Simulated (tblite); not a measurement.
## Geometry relaxation, with input and output: C₄H₆FGaO₂

System: C₄H₆FGaO₂, SMILES CC1=C(F)[O][GaH2-][O+]=C1.
Method: GFN2-xTB geometry optimisation, gas phase (tblite 0.8.0).

It belongs to a series of runs on one base structure; here: constitutional isomer.

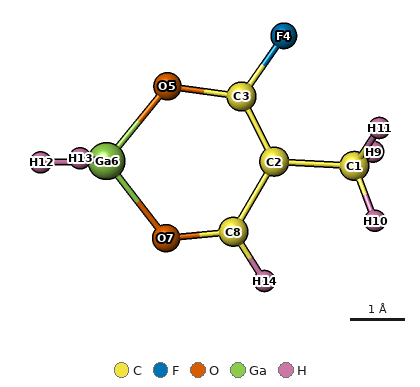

The structure as given in the input (ball-and-stick view, seen at a tilt; atoms are numbered from 1 in the order of the input). Sticks mark near contacts. Bond lengths as drawn: C–C 1.35 to 1.51 Å, C–F 1.38 Å, C–H 1.09 to 1.12 Å, C–O 1.26 to 1.39 Å, Ga–H 1.60 to 1.61 Å and Ga–O 1.82 Å.

### Summary

| quantity | value |
| --- | --- |
| outcome | converged |
| total energy | −700.5040 eV |
| hardware | 1 CPU thread, shared host |
| peak memory | 0.18 GiB |

### Input
```
{"job": {"kind": "relax", "xc": "GFN2-xTB", "basis": "xTB"}, "charge": 0, "multiplicity": 1}
C     -2.142500     0.016000    -0.237000
C     -0.662200     0.050400    -0.057700
C      0.007800     1.212100    -0.243700
F     -0.705700     2.326600    -0.618600
O      1.377400     1.364900    -0.080300
Ga     2.459400    -0.080900     0.169700
O      1.240600    -1.376000     0.578700
C     -0.001300    -1.208100     0.442600
H     -2.636900     0.555000     0.602400
H     -2.542200    -1.023000    -0.257800
H     -2.433100     0.500700    -1.198300
H      3.487100     0.164200     1.389400
H      3.195000    -0.453900    -1.199600
H     -0.644000    -2.048500     0.688000
```

The first line tells a small driver script what to run in tblite; the rest is the geometry in Å.

Launched with:
```bash
OMP_NUM_THREADS=1 python <driver script> task.json out
```

### The program's output
```
step      E/eV     max force
  0    -699.51682    4.979
  1    -700.16070    2.170
  2    -700.30988    1.695
  3    -700.39597    0.695
  4    -700.42577    0.492
  5    -700.44163    0.419
  6    -700.46631    0.361
  7    -700.47315    0.235
  8    -700.47650    0.170
  9    -700.47931    0.152
 10    -700.48223    0.142
 11    -700.48434    0.107
 12    -700.48577    0.103
 13    -700.48689    0.083
 14    -700.48774    0.065
 15    -700.48832    0.070
 16    -700.48878    0.053
 17    -700.48925    0.058
 18    -700.48971    0.054
 19    -700.49007    0.043
 20    -700.49038    0.044
 21    -700.49077    0.069
 22    -700.49137    0.089
 23    -700.49206    0.079
 24    -700.49259    0.051
 25    -700.49291    0.056
 26    -700.49319    0.051
 27    -700.49355    0.070
 28    -700.49398    0.074
 29    -700.49446    0.057
 30    -700.49503    0.072
 31    -700.49578    0.078
 32    -700.49672    0.107
 33    -700.49768    0.099
 34    -700.49850    0.076
 35    -700.49915    0.072
 36    -700.49965    0.054
 37    -700.50000    0.042
 38    -700.50024    0.047
 39    -700.50045    0.050
 40    -700.50072    0.047
 41    -700.50106    0.052
 42    -700.50138    0.042
 43    -700.50167    0.048
 44    -700.50197    0.059
 45    -700.50231    0.053
 46    -700.50262    0.036
 47    -700.50280    0.022
 48    -700.50288    0.019
 49    -700.50292    0.019
 50    -700.50298    0.020
 51    -700.50305    0.026
 52    -700.50313    0.022
 53    -700.50319    0.018
 54    -700.50325    0.020
 55    -700.50333    0.026
 56    -700.50343    0.034
 57    -700.50356    0.033
 58    -700.50369    0.033
 59    -700.50378    0.019
 60    -700.50383    0.016
 61    -700.50385    0.014
 62    -700.50388    0.018
 63    -700.50391    0.020
 64    -700.50395    0.020
 65    -700.50399    0.021
 66    -700.50402    0.013
 67    -700.50404    0.010
```

### Trajectory as extended XYZ (Å, eV, eV/Å), 16 of the 68 frames kept, from step=0 to step=67
```
14
Properties=species:S:1:pos:R:3:forces:R:3 step=0 energy=-699.51682
C    -2.1425    0.0160   -0.2370   -1.0940  -0.1270  -0.1800
C    -0.6622    0.0504   -0.0577    0.4020  -2.8220   1.0750
C     0.0078    1.2121   -0.2437    3.9700   1.2180   0.1670
F    -0.7057    2.3266   -0.6186    1.2480  -1.2860   0.5000
O     1.3774    1.3649   -0.0803   -4.9420   0.1350  -0.5890
Ga    2.4594   -0.0809    0.1697    2.4870   0.4740  -0.2090
O     1.2406   -1.3760    0.5787   -1.4990  -0.1680   0.1180
C    -0.0013   -1.2081    0.4426   -0.1030   2.5540  -1.0760
H    -2.6369    0.5550    0.6024    0.2040  -0.2930  -0.6330
H    -2.5422   -1.0230   -0.2578    0.3840   0.7300   0.0600
H    -2.4331    0.5007   -1.1983    0.1820  -0.2540   0.7760
H     3.4871    0.1642    1.3894   -0.5860  -0.1040  -0.3310
H     3.1950   -0.4539   -1.1996   -0.3600   0.0090   0.3150
H    -0.6440   -2.0485    0.6880   -0.2940  -0.0670   0.0070
14
Properties=species:S:1:pos:R:3:forces:R:3 step=4 energy=-700.42577
C    -2.1517    0.0115   -0.2344   -0.2750  -0.0370   0.0000
C    -0.6707    0.0005   -0.0346    0.0760  -0.1980   0.0520
C     0.0533    1.1734   -0.2348    0.1180  -0.0840   0.0410
F    -0.6451    2.2660   -0.5941   -0.1500  -0.0720  -0.0090
O     1.2696    1.3900   -0.0959    0.3520  -0.3330   0.0840
Ga    2.5841   -0.0769    0.1632    0.1510   0.0190  -0.0740
O     1.2070   -1.3489    0.5808    0.2180   0.4400  -0.0290
C    -0.0355   -1.1545    0.4127   -0.1080   0.1000  -0.0510
H    -2.6354    0.5473    0.5778   -0.1180   0.0730   0.0370
H    -2.5328   -1.0029   -0.2545   -0.0480  -0.0830   0.0280
H    -2.4237    0.4950   -1.1689    0.0430   0.0670  -0.0140
H     3.4570    0.1665    1.3803    0.0050   0.1120   0.2520
H     3.1765   -0.4490   -1.1933    0.0000  -0.0030  -0.2300
H    -0.6532   -2.0184    0.6736   -0.2640  -0.0010  -0.0860
14
Properties=species:S:1:pos:R:3:forces:R:3 step=9 energy=-700.47931
C    -2.1711    0.0098   -0.2303   -0.0050   0.0190   0.0010
C    -0.6828   -0.0062   -0.0316   -0.1190  -0.0220   0.0320
C     0.0695    1.1495   -0.2271   -0.1160  -0.0460  -0.0090
F    -0.6400    2.2386   -0.5870    0.1050   0.0800  -0.0020
O     1.2896    1.3410   -0.0914    0.0570  -0.0010  -0.0380
Ga    2.6326   -0.0749    0.1541    0.0750  -0.0190  -0.0020
O     1.2133   -1.2854    0.5798   -0.0720  -0.0750   0.0430
C    -0.0394   -1.1485    0.4101    0.0320  -0.0530   0.0340
H    -2.6579    0.5550    0.5779   -0.0340  -0.0190  -0.0320
H    -2.5475   -1.0102   -0.2498   -0.0390   0.0810   0.0040
H    -2.4205    0.5027   -1.1674   -0.0370  -0.0190   0.0160
H     3.4518    0.1880    1.4203   -0.0260   0.0440   0.0020
H     3.1775   -0.4475   -1.2345    0.0320   0.0300  -0.0120
H    -0.6757   -2.0124    0.6547    0.1470   0.0000  -0.0380
14
Properties=species:S:1:pos:R:3:forces:R:3 step=13 energy=-700.48689
C    -2.1804    0.0138   -0.2290   -0.0190  -0.0060   0.0140
C    -0.6944   -0.0070   -0.0233    0.0480   0.0080   0.0190
C     0.0654    1.1429   -0.2257    0.0600   0.0200   0.0060
F    -0.6184    2.2485   -0.5861    0.0130  -0.0110   0.0030
O     1.2917    1.3180   -0.1005   -0.0170  -0.0230  -0.0330
Ga    2.6505   -0.0774    0.1516   -0.0280  -0.0290   0.0030
O     1.2111   -1.2878    0.5898    0.0540   0.0410  -0.0150
C    -0.0387   -1.1486    0.4130   -0.0030  -0.0050  -0.0130
H    -2.6739    0.5560    0.5749   -0.0270   0.0430   0.0160
H    -2.5641   -1.0005   -0.2480   -0.0350  -0.0390   0.0000
H    -2.4293    0.5026   -1.1675   -0.0050   0.0190  -0.0060
H     3.4470    0.2039    1.4318   -0.0210   0.0220  -0.0540
H     3.1877   -0.4409   -1.2480    0.0290   0.0290   0.0680
H    -0.6548   -2.0239    0.6448   -0.0490  -0.0670  -0.0090
14
Properties=species:S:1:pos:R:3:forces:R:3 step=18 energy=-700.48971
C    -2.1852    0.0147   -0.2240   -0.0040   0.0140   0.0030
C    -0.6959   -0.0076   -0.0158   -0.0460  -0.0230   0.0040
C     0.0698    1.1398   -0.2243   -0.0410  -0.0340  -0.0100
F    -0.6081    2.2484   -0.5845   -0.0210  -0.0050   0.0020
O     1.2966    1.3064   -0.1134    0.0240   0.0160  -0.0130
Ga    2.6470   -0.0849    0.1531    0.0140   0.0080  -0.0030
O     1.2132   -1.2829    0.5885   -0.0380  -0.0380  -0.0090
C    -0.0395   -1.1523    0.4119   -0.0040  -0.0170  -0.0030
H    -2.6834    0.5641    0.5744    0.0230  -0.0060   0.0030
H    -2.5764   -0.9993   -0.2458    0.0250   0.0350   0.0230
H    -2.4316    0.5046   -1.1640    0.0210  -0.0030   0.0100
H     3.4412    0.2174    1.4238    0.0030   0.0230   0.0140
H     3.2030   -0.4317   -1.2374    0.0340  -0.0060   0.0070
H    -0.6513   -2.0372    0.6352    0.0100   0.0350  -0.0280
14
Properties=species:S:1:pos:R:3:forces:R:3 step=22 energy=-700.49137
C    -2.1878    0.0194   -0.2185    0.0050   0.0010   0.0050
C    -0.7015   -0.0103   -0.0104    0.0690   0.0200  -0.0100
C     0.0683    1.1321   -0.2259    0.0280   0.0520  -0.0030
F    -0.6093    2.2422   -0.5822   -0.0230   0.0090  -0.0080
O     1.2976    1.2985   -0.1275   -0.0660  -0.0230  -0.0090
Ga    2.6460   -0.0868    0.1544    0.0300   0.0110   0.0030
O     1.2078   -1.2898    0.5834    0.0540  -0.0110  -0.0140
C    -0.0437   -1.1564    0.4079    0.0080  -0.0060  -0.0140
H    -2.6840    0.5707    0.5775   -0.0010   0.0310   0.0320
H    -2.5796   -0.9920   -0.2367   -0.0230  -0.0350   0.0100
H    -2.4268    0.5066   -1.1601   -0.0160   0.0170  -0.0230
H     3.4381    0.2347    1.4232   -0.0130   0.0120   0.0230
H     3.2261   -0.4279   -1.2279    0.0150  -0.0190   0.0010
H    -0.6518   -2.0415    0.6207   -0.0660  -0.0590   0.0070
14
Properties=species:S:1:pos:R:3:forces:R:3 step=27 energy=-700.49355
C    -2.1888    0.0244   -0.2092   -0.0160  -0.0050   0.0010
C    -0.7005   -0.0136   -0.0069   -0.0450  -0.0190  -0.0090
C     0.0649    1.1300   -0.2293   -0.0170  -0.0340  -0.0140
F    -0.6176    2.2385   -0.5819    0.0130   0.0030   0.0040
O     1.2947    1.2888   -0.1482    0.0460   0.0370   0.0030
Ga    2.6522   -0.0868    0.1571   -0.0050  -0.0030  -0.0060
O     1.2080   -1.3027    0.5697   -0.0180  -0.0030  -0.0260
C    -0.0454   -1.1669    0.3988    0.0110   0.0020  -0.0120
H    -2.6801    0.5855    0.5854    0.0300  -0.0050  -0.0050
H    -2.5891   -0.9854   -0.2214   -0.0050   0.0190   0.0110
H    -2.4257    0.5104   -1.1540   -0.0170  -0.0170   0.0220
H     3.4286    0.2610    1.4304   -0.0270   0.0010   0.0230
H     3.2609   -0.4298   -1.2142   -0.0060  -0.0180   0.0150
H    -0.6627   -2.0539    0.6016    0.0540   0.0440  -0.0080
14
Properties=species:S:1:pos:R:3:forces:R:3 step=31 energy=-700.49578
C    -2.1912    0.0256   -0.1967   -0.0160   0.0350  -0.0090
C    -0.7019   -0.0194   -0.0113    0.0390   0.0280  -0.0330
C     0.0641    1.1244   -0.2373    0.0370   0.0170  -0.0260
F    -0.6219    2.2347   -0.5809    0.0100  -0.0170   0.0080
O     1.2958    1.2881   -0.1702   -0.0490  -0.0590   0.0140
Ga    2.6577   -0.0859    0.1612   -0.0210   0.0120   0.0090
O     1.2101   -1.3150    0.5394    0.0450   0.0320  -0.0150
C    -0.0436   -1.1749    0.3800    0.0060   0.0300  -0.0140
H    -2.6634    0.6037    0.5942   -0.0170  -0.0030   0.0750
H    -2.6082   -0.9763   -0.1999    0.0230  -0.0220   0.0440
H    -2.4376    0.5083   -1.1381   -0.0110   0.0130  -0.0750
H     3.4024    0.2892    1.4505   -0.0400  -0.0210  -0.0130
H     3.2965   -0.4434   -1.1933   -0.0100  -0.0050   0.0280
H    -0.6596   -2.0594    0.5804    0.0050  -0.0400   0.0060
14
Properties=species:S:1:pos:R:3:forces:R:3 step=36 energy=-700.49965
C    -2.1969    0.0358   -0.1797    0.0120  -0.0120   0.0060
C    -0.7014   -0.0253   -0.0305   -0.0380  -0.0160   0.0030
C     0.0649    1.1174   -0.2567   -0.0320  -0.0130   0.0000
F    -0.6238    2.2308   -0.5794    0.0110   0.0320  -0.0150
O     1.2960    1.2749   -0.1999    0.0310   0.0160  -0.0210
Ga    2.6580   -0.0817    0.1695    0.0050   0.0030  -0.0170
O     1.2200   -1.3210    0.4863   -0.0440   0.0060   0.0160
C    -0.0372   -1.1828    0.3458   -0.0120  -0.0180  -0.0090
H    -2.6386    0.6268    0.6230    0.0130  -0.0100  -0.0390
H    -2.6262   -0.9621   -0.1522    0.0490   0.0120   0.0180
H    -2.4617    0.5045   -1.1267   -0.0020  -0.0090   0.0500
H     3.3459    0.3225    1.4779   -0.0090  -0.0200   0.0190
H     3.3458   -0.4663   -1.1494    0.0050   0.0130   0.0040
H    -0.6454   -2.0740    0.5499    0.0100   0.0170  -0.0140
14
Properties=species:S:1:pos:R:3:forces:R:3 step=40 energy=-700.50072
C    -2.1968    0.0384   -0.1695   -0.0090  -0.0030   0.0050
C    -0.7032   -0.0280   -0.0375    0.0350   0.0310   0.0040
C     0.0631    1.1144   -0.2659    0.0350   0.0220  -0.0120
F    -0.6234    2.2322   -0.5814    0.0050  -0.0130  -0.0030
O     1.2961    1.2701   -0.2204   -0.0170  -0.0070  -0.0180
Ga    2.6584   -0.0790    0.1715   -0.0090   0.0020   0.0130
O     1.2181   -1.3247    0.4659    0.0240  -0.0070   0.0130
C    -0.0385   -1.1885    0.3283    0.0020   0.0240   0.0120
H    -2.6258    0.6382    0.6307   -0.0140   0.0160   0.0280
H    -2.6252   -0.9570   -0.1263   -0.0050  -0.0430   0.0050
H    -2.4724    0.5024   -1.1134   -0.0180  -0.0040  -0.0240
H     3.3188    0.3346    1.4926   -0.0100  -0.0250   0.0090
H     3.3729   -0.4726   -1.1281    0.0080   0.0140  -0.0140
H    -0.6427   -2.0810    0.5315   -0.0270  -0.0080  -0.0180
14
Properties=species:S:1:pos:R:3:forces:R:3 step=45 energy=-700.50231
C    -2.1975    0.0377   -0.1604    0.0060   0.0050   0.0050
C    -0.7005   -0.0209   -0.0415   -0.0310  -0.0180   0.0140
C     0.0674    1.1184   -0.2769   -0.0230  -0.0150   0.0020
F    -0.6169    2.2375   -0.5893   -0.0080   0.0080  -0.0150
O     1.3010    1.2669   -0.2438    0.0280   0.0180  -0.0070
Ga    2.6567   -0.0768    0.1739    0.0130  -0.0250  -0.0130
O     1.2175   -1.3244    0.4629   -0.0150  -0.0040  -0.0060
C    -0.0385   -1.1848    0.3208    0.0090  -0.0070  -0.0100
H    -2.6218    0.6441    0.6399    0.0060  -0.0350  -0.0100
H    -2.6133   -0.9648   -0.1029   -0.0090   0.0520   0.0020
H    -2.4896    0.4922   -1.1057    0.0120  -0.0350   0.0150
H     3.2927    0.3209    1.5108    0.0060  -0.0090   0.0080
H     3.3886   -0.4663   -1.1203   -0.0050   0.0210   0.0190
H    -0.6464   -2.0802    0.5102    0.0100   0.0440  -0.0050
14
Properties=species:S:1:pos:R:3:forces:R:3 step=49 energy=-700.50292
C    -2.1970    0.0398   -0.1509   -0.0030  -0.0050   0.0020
C    -0.7001   -0.0200   -0.0438    0.0060   0.0060   0.0010
C     0.0684    1.1180   -0.2850    0.0010   0.0060  -0.0050
F    -0.6173    2.2374   -0.5945    0.0020   0.0010  -0.0120
O     1.3030    1.2650   -0.2639   -0.0130  -0.0090   0.0060
Ga    2.6571   -0.0789    0.1768   -0.0010  -0.0010   0.0090
O     1.2181   -1.3289    0.4486    0.0050   0.0010  -0.0130
C    -0.0375   -1.1857    0.3089   -0.0030   0.0040  -0.0030
H    -2.6143    0.6493    0.6493   -0.0030   0.0080   0.0020
H    -2.6154   -0.9593   -0.0823   -0.0110  -0.0130   0.0090
H    -2.4987    0.4830   -1.0975    0.0120   0.0070  -0.0050
H     3.2716    0.3227    1.5236    0.0050  -0.0090   0.0040
H     3.4094   -0.4641   -1.1037    0.0030   0.0120  -0.0040
H    -0.6479   -2.0787    0.4924   -0.0020  -0.0070   0.0100
14
Properties=species:S:1:pos:R:3:forces:R:3 step=54 energy=-700.50325
C    -2.1979    0.0380   -0.1488   -0.0020   0.0100   0.0010
C    -0.7007   -0.0178   -0.0426   -0.0080  -0.0100   0.0020
C     0.0674    1.1198   -0.2880   -0.0010  -0.0130   0.0030
F    -0.6157    2.2391   -0.6039    0.0010  -0.0130  -0.0060
O     1.3020    1.2636   -0.2645    0.0100   0.0100   0.0070
Ga    2.6577   -0.0809    0.1796    0.0010   0.0090  -0.0110
O     1.2185   -1.3286    0.4431   -0.0030  -0.0060  -0.0080
C    -0.0375   -1.1835    0.3079    0.0010  -0.0070   0.0080
H    -2.6155    0.6495    0.6499   -0.0030   0.0090  -0.0070
H    -2.6173   -0.9614   -0.0760    0.0120   0.0150  -0.0060
H    -2.4955    0.4799   -1.0974   -0.0150  -0.0050   0.0050
H     3.2720    0.3114    1.5293    0.0020  -0.0060   0.0040
H     3.4104   -0.4536   -1.1050    0.0030   0.0100   0.0040
H    -0.6486   -2.0758    0.4941    0.0040  -0.0030   0.0050
14
Properties=species:S:1:pos:R:3:forces:R:3 step=58 energy=-700.50369
C    -2.1995    0.0406   -0.1424    0.0060   0.0010  -0.0080
C    -0.7022   -0.0190   -0.0434    0.0180   0.0180   0.0210
C     0.0670    1.1170   -0.2934    0.0160   0.0080  -0.0070
F    -0.6145    2.2343   -0.6199   -0.0130  -0.0130   0.0000
O     1.3017    1.2636   -0.2672   -0.0030  -0.0110   0.0130
Ga    2.6583   -0.0777    0.1825    0.0000  -0.0020  -0.0180
O     1.2197   -1.3327    0.4225    0.0020   0.0000   0.0170
C    -0.0375   -1.1849    0.3045   -0.0020  -0.0030  -0.0270
H    -2.6141    0.6594    0.6522    0.0070   0.0020  -0.0010
H    -2.6179   -0.9579   -0.0620   -0.0110  -0.0040   0.0070
H    -2.5011    0.4742   -1.0930   -0.0130   0.0070  -0.0110
H     3.2643    0.2977    1.5416   -0.0060  -0.0020  -0.0010
H     3.4224   -0.4383   -1.0986    0.0030   0.0100   0.0030
H    -0.6475   -2.0768    0.4944   -0.0040  -0.0120   0.0110
14
Properties=species:S:1:pos:R:3:forces:R:3 step=63 energy=-700.50391
C    -2.1995    0.0415   -0.1419   -0.0020   0.0000   0.0020
C    -0.7017   -0.0181   -0.0406   -0.0070  -0.0120  -0.0140
C     0.0679    1.1165   -0.2942   -0.0060  -0.0050   0.0010
F    -0.6152    2.2306   -0.6277    0.0040   0.0020   0.0010
O     1.3023    1.2630   -0.2644   -0.0010   0.0080   0.0040
Ga    2.6590   -0.0774    0.1818   -0.0050  -0.0070  -0.0080
O     1.2197   -1.3341    0.4202   -0.0010   0.0010   0.0030
C    -0.0376   -1.1858    0.3030    0.0020   0.0000   0.0140
H    -2.6140    0.6626    0.6510    0.0080   0.0040  -0.0030
H    -2.6193   -0.9565   -0.0573    0.0010   0.0060   0.0010
H    -2.5032    0.4728   -1.0938    0.0080  -0.0040   0.0040
H     3.2626    0.2891    1.5442   -0.0050   0.0010   0.0010
H     3.4260   -0.4272   -1.1000    0.0020   0.0050  -0.0010
H    -0.6477   -2.0773    0.4974    0.0010   0.0010  -0.0050
14
Properties=species:S:1:pos:R:3:forces:R:3 step=67 energy=-700.50404
C    -2.1995    0.0423   -0.1403    0.0040   0.0010   0.0030
C    -0.7018   -0.0204   -0.0435    0.0060   0.0030   0.0030
C     0.0676    1.1149   -0.2958    0.0030   0.0010  -0.0090
F    -0.6156    2.2277   -0.6335   -0.0020   0.0020   0.0050
O     1.3016    1.2640   -0.2627   -0.0040  -0.0070   0.0020
Ga    2.6584   -0.0784    0.1808   -0.0010   0.0010  -0.0010
O     1.2202   -1.3358    0.4165    0.0010   0.0010   0.0010
C    -0.0374   -1.1874    0.3017   -0.0010   0.0000  -0.0010
H    -2.6086    0.6684    0.6514    0.0020   0.0060   0.0010
H    -2.6219   -0.9538   -0.0490   -0.0020   0.0000  -0.0030
H    -2.5047    0.4710   -1.0926    0.0020  -0.0060  -0.0020
H     3.2543    0.2846    1.5475    0.0000   0.0010   0.0010
H     3.4337   -0.4189   -1.0990   -0.0050   0.0030   0.0010
H    -0.6472   -2.0787    0.4964   -0.0020  -0.0040  -0.0010
```

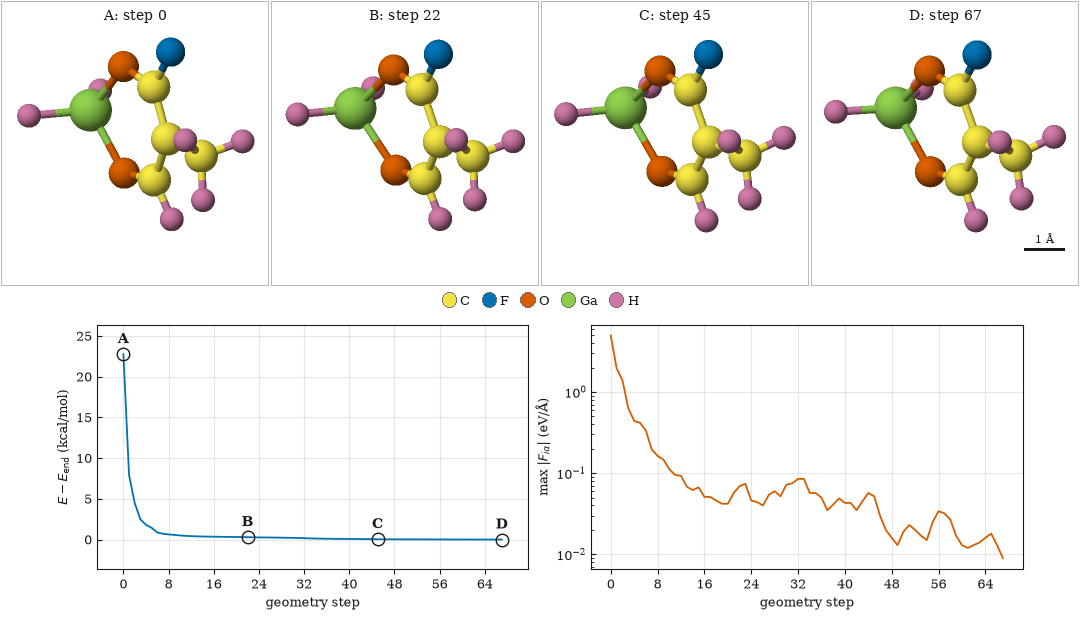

Frames of the relaxation (ball-and-stick view, seen at a tilt) above the curves, on which the letters mark them (steps are counted from 0).

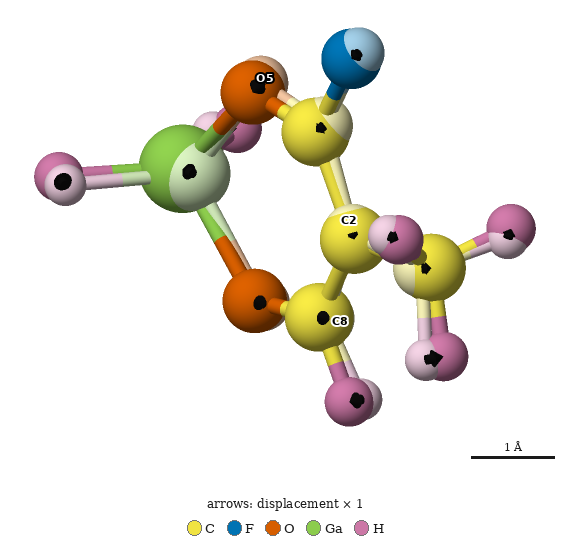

Start (faint) and end (solid) with the displacements as black arrows, at true length (ball-and-stick view, seen at a tilt). The two geometries are laid on each other by the best rigid fit. H12 moves most after the best rigid fit: 0.31 Å. By element the largest moves are H 0.31 Å, O 0.22 Å, Ga 0.20 Å, C 0.15 Å, F 0.13 Å. Among the contacts that change: C3–O5 1.388 → 1.243 Å, O5–Ga6 1.823 → 1.959 Å, C2–C8 1.507 → 1.387 Å, Ga6–O7 1.825 → 1.925 Å. Among the angles that change: H12–Ga6–H13 112.9° → 126.8°, O5–Ga6–O7 101.4° → 87.6°, Ga6–O7–C8 122.6° → 130.7°. The energy falls by 22.8 kcal/mol in 67 geometry steps. Largest force component: 4.9 eV/Å at the start, 0.009 eV/Å at the end. (Atoms are counted from 1 in the order of the input.)

Cost: the GFN2-xTB geometry optimisation behind this (14 atoms in its input) took 0.44 s of wall time on one thread of Arm Neoverse V1. The machine was shared with other jobs.
